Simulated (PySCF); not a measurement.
## C₅H₅F₃N (charge −1): excited-state calculation

The run: excited-state calculation of C₅H₅F₃N, charge −1. Method and program: TDDFT OPBE/def2-SVPD, vertical, gas phase, core orbitals frozen in the response (PySCF 2.14.0).

The geometry comes from this level: GFN2-xTB. It belongs to a series of runs on one base structure; here: OPBE/def2-SVPD; 25 states.

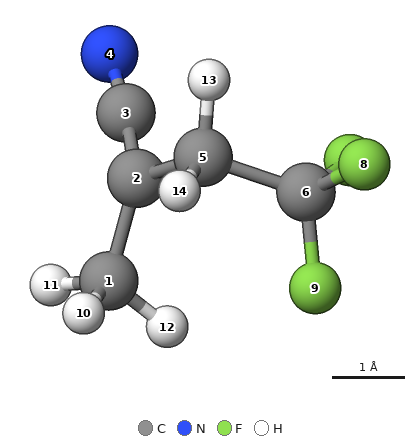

The structure as given in the input (ball-and-stick view, seen at a tilt; atoms are numbered from 1 in the order of the input). Bond lengths as drawn: C–C 1.36 to 1.53 Å, C–F 1.34 to 1.38 Å, C–H 1.09 to 1.10 Å and C–N 1.17 Å.

### Input file
```
{"job": {"kind": "uv", "xc": "OPBE", "basis": "def2-SVPD", "nstates": 25, "ntriplets": 0, "tda": false}, "charge": -1, "multiplicity": 1}
C     -1.570930    -0.645367    -0.363901
C     -0.717857     0.267375     0.477069
C     -1.072096     1.564910     0.667948
N     -1.420515     2.650158     0.940107
C      0.698028    -0.143859     0.719414
C      1.624113    -0.086020    -0.500275
F      1.693952     1.110686    -1.100324
F      2.928552    -0.388596    -0.178791
F      1.318346    -0.972094    -1.471507
H     -1.512294    -1.678562     0.004285
H     -2.613635    -0.328206    -0.313888
H     -1.289325    -0.672561    -1.430888
H      1.163116     0.509562     1.464032
H      0.769866    -1.187899     1.064552
```

The first line tells a small driver script what to run in PySCF; the rest is the geometry in Å.

Launched with:
```bash
OMP_NUM_THREADS=1 python <driver script> task.json out
```

### Output
```
coarse grid: 12856 points
cycle   1  E = -546.9054888991  dE =  1.064e+00  |g| = 1.006e+00  |ddm| = 5.720e+00
cycle   2  E = -545.5550626832  dE =  1.350e+00  |g| = 2.141e+00  |ddm| = 1.442e+02
cycle   3  E = -547.0539374770  dE = -1.499e+00  |g| = 5.350e-01  |ddm| = 1.441e+02
cycle   4  E = -547.1234296198  dE = -6.949e-02  |g| = 1.601e-01  |ddm| = 1.526e+00
cycle   5  E = -547.1176595345  dE =  5.770e-03  |g| = 2.413e-01  |ddm| = 2.006e+00
cycle   6  E = -547.1311013652  dE = -1.344e-02  |g| = 3.704e-02  |ddm| = 7.400e-01
cycle   7  E = -547.1313383459  dE = -2.370e-04  |g| = 1.768e-02  |ddm| = 1.243e-01
cycle   8  E = -547.1313973265  dE = -5.898e-05  |g| = 2.576e-03  |ddm| = 3.588e-02
cycle   9  E = -547.1313986436  dE = -1.317e-06  |g| = 9.565e-04  |ddm| = 1.640e-02
final grid: 128704 points
cycle  10  E = -547.1957524894  dE = -1.036e-04  |g| = 1.807e-02  |ddm| = 3.624e-01
cycle  11  E = -547.1956891338  dE =  6.336e-05  |g| = 2.620e-02  |ddm| = 1.086e-01
cycle  12  E = -547.1958106312  dE = -1.215e-04  |g| = 2.900e-03  |ddm| = 6.041e-02
cycle  13  E = -547.1958123093  dE = -1.678e-06  |g| = 1.024e-03  |ddm| = 8.610e-03
cycle  14  E = -547.1958124461  dE = -1.368e-07  |g| = 6.688e-04  |ddm| = 3.940e-03
cycle  15  E = -547.1958125503  dE = -1.042e-07  |g| = 7.238e-05  |ddm| = 1.636e-03
cycle  16  E = -547.1958125514  dE = -1.079e-09  |g| = 3.347e-05  |ddm| = 5.508e-04
cycle  17  E = -547.1958125516  dE = -2.478e-10  |g| = 1.175e-05  |ddm| = 2.112e-04
```

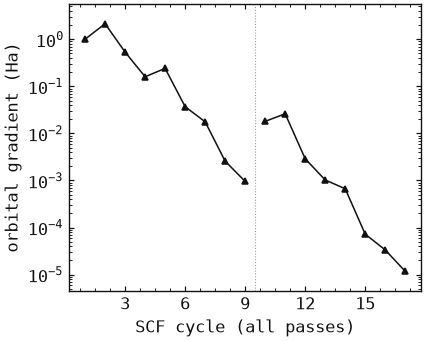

Convergence of the self-consistent field: orbital gradient against the SCF cycle. The dotted line marks the change from a coarse to the final integration grid. The first 9 cycles use a coarse grid, the final grid takes over at cycle 10, and the field converges after 17 cycles in all.

```
converged SCF energy = -547.1958125516

Static polarisability (au): isotropic 83.526, principal 66.326 79.511 104.740

Singlet excitations
state   eV       nm        f      main configurations
  1   2.2430    552.8   0.00492   H->L 1.00
  2   2.8595    433.6   0.00088   H->L+1 1.00
  3   3.3140    374.1   0.02039   H->L+2 0.99
  4   3.5230    351.9   0.00221   H->L+3 0.99
  5   3.7296    332.4   0.00790   H->L+4 0.99
  6   3.9699    312.3   0.00706   H->L+5 0.99
  7   4.2042    294.9   0.00315   H->L+6 0.99
  8   4.6904    264.3   0.00743   H->L+7 1.00
  9   4.8855    253.8   0.03535   H->L+8 0.87
 10   5.0076    247.6   0.02564   H->L+9 0.90
 11   5.2418    236.5   0.02944   H->L+10 0.84
 12   5.7165    216.9   0.00834   H-1->L 0.98
 13   5.7945    214.0   0.03052   H->L+11 0.96
 14   5.9302    209.1   0.01146   H->L+13 0.80, H->L+12 0.18
 15   5.9889    207.0   0.03012   H->L+12 0.52, H->L+14 0.23, H->L+13 0.18
 16   6.1242    202.4   0.00089   H-2->L 0.91
 17   6.1580    201.3   0.02520   H->L+14 0.59, H->L+15 0.15, H->L+12 0.10
 18   6.3316    195.8   0.00883   H->L+15 0.54, H-1->L+1 0.30
 19   6.3375    195.6   0.00050   H-3->L 0.93
 20   6.4430    192.4   0.05499   H-1->L+1 0.57, H->L+15 0.16
 21   6.6033    187.8   0.02367   H->L+16 0.94
 22   6.7624    183.3   0.00107   H-2->L+1 0.62, H-1->L+2 0.35
 23   6.7727    183.1   0.00431   H-1->L+2 0.57, H-2->L+1 0.37
 24   6.9119    179.4   0.00719   H->L+18 0.49, H->L+17 0.31, H->L+19 0.10
 25   6.9549    178.3   0.04677   H->L+18 0.47, H->L+17 0.26, H->L+19 0.11
```

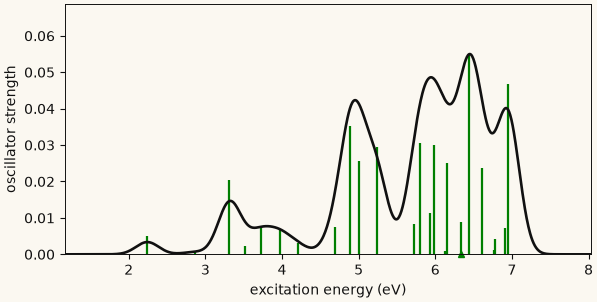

Computed excitations as sticks (degenerate states added up, dark ones marked on the axis), with a Gaussian envelope of 0.35 eV full width at half maximum, scaled to the tallest. Of the 25 states the lowest lies at 2.24 eV (f = 0.005); the strongest line is at 6.44 eV, or 192 nm (f = 0.055).

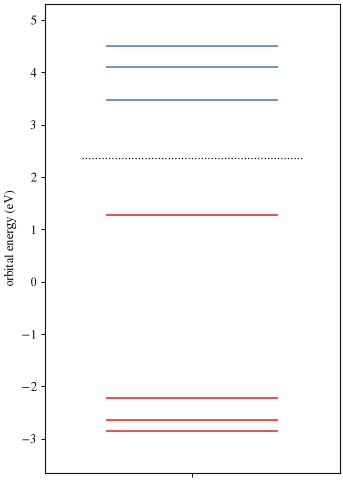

Orbital energies near the frontier; the dotted line parts filled from empty levels, and levels within 0.02 eV of each other stand side by side. Highest filled 1.26 eV, lowest empty 3.48 eV, 2.22 eV apart.

### Key numbers

- outcome: converged
- total energy: −547.195813 hartree
- HOMO: 1.26 eV
- LUMO: 3.48 eV
- mean polarisability: 83.53 a.u.
- lowest excitation: 2.24 eV
- hardware: 1 CPU thread, shared host
- wall time: 61 s
- peak memory: 0.76 GiB

### Notes

Settings noted for this run: OPBE/def2-SVPD; 25 states. The highest filled orbital lies above zero: either the extra electron isn't bound at this level, or the self-interaction error of the functional lifts the level.
